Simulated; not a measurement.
**KOH (SMILES [OH][K]): levels of theory compared**

Wanted: a comparison of 6 runs (B3LYP/STO-3G, UPBE0/STO-3G, r2SCAN/STO-3G, wB97M-V/STO-3G, BCCD(T)/STO-3G, CCSDTQ/STO-3G) of KOH. 

The results are computed with an electronic-structure code.

62 further runs of the same task are left out: 10 that didn't finish, 52 set aside as unsound or not needed.

### 1 The system as given

The species is KOH (3 atoms), meant as a singlet with charge 0. As SMILES, `[OH][K]`. The H3–O1 distance was set to 1.432 Å, away from the relaxed value. At this shape a bond of the SMILES string is far longer than usual.

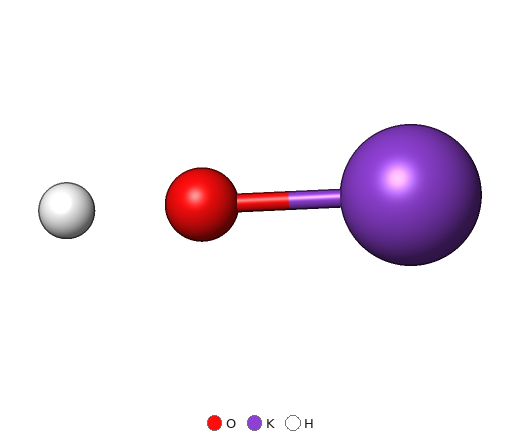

The structure, seen from a chosen angle (oxygen red, potassium purple, hydrogen white).

### 2 A single-point energy at B3LYP/STO-3G (run 1)

molecule.yaml reads:

```yaml
crystal:
  periodic: [false, false, false]
  atoms:
    - {symbol: O, position_ang: [0.047692, -0.031798, 0.022496]}
    - {symbol: K, position_ang: [1.976092, -0.394198, 1.038796]}
    - {symbol: H, position_ang: [-1.201800, 0.204000, -0.635700]}
basis:
  gaussian: {orbitals: STO-3G}
total_charge: 0
hamiltonian: {xc: {name: B3LYP}}
accuracy: high
```

Run with:

```
dft run molecule.yaml --threads 1 --pin off --max-ram 2610MiB --events-out events.jsonl --progress --plain --runs-dir runs
```

The program printed:

```text
Warning: RAYON_NUM_THREADS=1 ignored (pool sized by the plan → 1); use --threads N
Functional definition: B3LYP
  name "B3LYP"
  parameter a0 = 0.2
  parameter ax = 0.72
  parameter ac = 0.81
  exchange = (1 - a0 - ax)*slater_x + ax*b88_x + a0*exact_x
  correlation = (1 - ac)*vwn_rpa_c + ac*lyp_c
379 factors; integrals over basis functions are off by at most 1.7e-7 eV
mean field evaluation 1: about -18182.9851 eV, gradient 3.0e1 eV
mean field evaluation 2: about -18050.1313 eV, gradient 1.4e2 eV
mean field evaluation 4: about -18187.5374 eV, gradient 4.1e0 eV
mean field evaluation 8: about -18187.6147 eV, gradient 9.4e-2 eV
mean field evaluation 16: about -18187.6147 eV, gradient 1.6e-2 eV
mean field evaluation 32: about -18187.6147 eV, gradient 4.0e-5 eV
mean field evaluation 64: about -18187.6147 eV, gradient 2.2e-2 eV
mean field evaluation 96: about -18187.6130 eV, gradient 1.9e-1 eV
mean field evaluation 128: about -18184.8929 eV, gradient 2.0e1 eV
mean field -18187.61474725 eV, -668.3825139535 hartree, gradient 5.4e-8 eV, S^2 0.000000; 7 other end points of the search recorded, 0 dependent functions left out
reference -18187.61477418 eV, -668.3825149431 hartree; 14, 14 occupied and 5, 5 virtual orbitals, 379 factors
Total energy: -18187.61477418 eV, -668.3825149431 hartree
```

Wall time 7.2 s (1 thread of Arm Neoverse V1, shared host); peak memory 0.1 GiB.

### 3 The energy at UPBE0/STO-3G (run 2)

job.yaml reads:

```yaml
basis:
  gaussian:
    orbitals: STO-3G
crystal:
  periodic: [false, false, false]
  atoms:
    - {symbol: O, position_ang: [0.047692, -0.031798, 0.022496]}
    - {symbol: K, position_ang: [1.976092, -0.394198, 1.038796]}
    - {symbol: H, position_ang: [-1.201800, 0.204000, -0.635700]}
magnetization:
  spin_polarized: true
  initial_magnetization: 0
accuracy: high
hamiltonian:
  xc: {name: PBE0}
total_charge: 0
```

Run with:

```
dft run job.yaml --threads 1 --pin off --max-ram 2610MiB --events-out events.jsonl --progress --plain --runs-dir runs
```

The program printed, shortened:

```text
Warning: RAYON_NUM_THREADS=1 ignored (pool sized by the plan → 1); use --threads N
Functional definition: PBE0
  name "PBE0"
[...]
379 factors; integrals over basis functions are off by at most 1.7e-7 eV
[...]
mean field -18181.28949360 eV, -668.1500651693 hartree, gradient 1.1e-8 eV, S^2 0.477875; 6 other end points of the search recorded, 0 dependent functions left out
reference -18181.28949530 eV, -668.1500652318 hartree; 14, 14 occupied and 5, 5 virtual orbitals, 379 factors
Total energy: -18181.28949530 eV, -668.1500652318 hartree
```

Run time: 30 s. Hardware: 1 thread of Arm Neoverse V1, shared host; peak memory 0.15 GiB.

Runs 3 to 5 aren't shown in full; the table further down has their settings and results.

### 4 A single-point energy at CCSDTQ/STO-3G (run 6)

run.yaml reads:

```yaml
crystal:
  periodic: [false, false, false]
  atoms:
    - symbol: O
      position_ang: [0.047692, -0.031798, 0.022496]
    - symbol: K
      position_ang: [1.976092, -0.394198, 1.038796]
    - symbol: H
      position_ang: [-1.201800, 0.204000, -0.635700]
basis:
  gaussian: {orbitals: STO-3G}
accuracy: high
correlation: {method: ccsdtq, frozen_orbitals: {H: 0, K: 5, O: 1}}
scf: {omitted_lower_state_checks: [cluster_reference, increment]}
total_charge: 0
```

Run with:

```
dft run run.yaml --threads 1 --pin off --max-ram 2610MiB --events-out events.jsonl --progress --plain --runs-dir runs
```

The program printed:

```text
Warning: RAYON_NUM_THREADS=1 ignored (pool sized by the plan → 1); use --threads N
[... 11 lines left out ...]
6 core orbitals not correlated: weight in the atoms' cores, before any rotation towards them, 1.000 or more for the frozen orbitals, at most 0.000 for the correlated occupied ones
[... 70 lines left out ...]
Total energy: -18160.86621647 eV, -667.3995235779 hartree
Checks for a lower state left out: cluster_reference, increment
```

Run time: 18 s. Hardware: 1 thread of Arm Neoverse V1, shared host; peak memory 0.38 GiB.

### 5 The series

```csv
run,level,frozen core orbitals,energy (Eh),wall time
1,B3LYP/STO-3G,–,-668.382515,7.2 s
2,UPBE0/STO-3G,–,-668.150065,30 s
3,r2SCAN/STO-3G,–,-668.334660,50 s
4,wB97M-V/STO-3G,–,-668.428845,26 s
5,BCCD(T)/STO-3G,6,-667.398927,0.32 s
6,CCSDTQ/STO-3G,6,-667.399524,18 s
```

### 6 What came out

| quantity | value |
| --- | --- |
| run 6: total energy | -667.39952 Eh |
| run 6: correlation energy (6 core orbitals frozen) | -101.9 mEh |
| run 6: T1 diagnostic | 0.036 |

In words: Totals of different functionals can't be ranked against each other. In runs 5, 6 the log says that unrestricted orbitals would lower the reference, so the values rest on an unstable closed-shell determinant (other closed-shell runs at this shape may share the fault). In runs 1, 2, 3, 4, 5, 6 the basis is minimal, so the values are rough. Spin contamination of the reference: run 2 ⟨S²⟩ = 0.48. All runs together took 2.2 min, the longest 50 s.
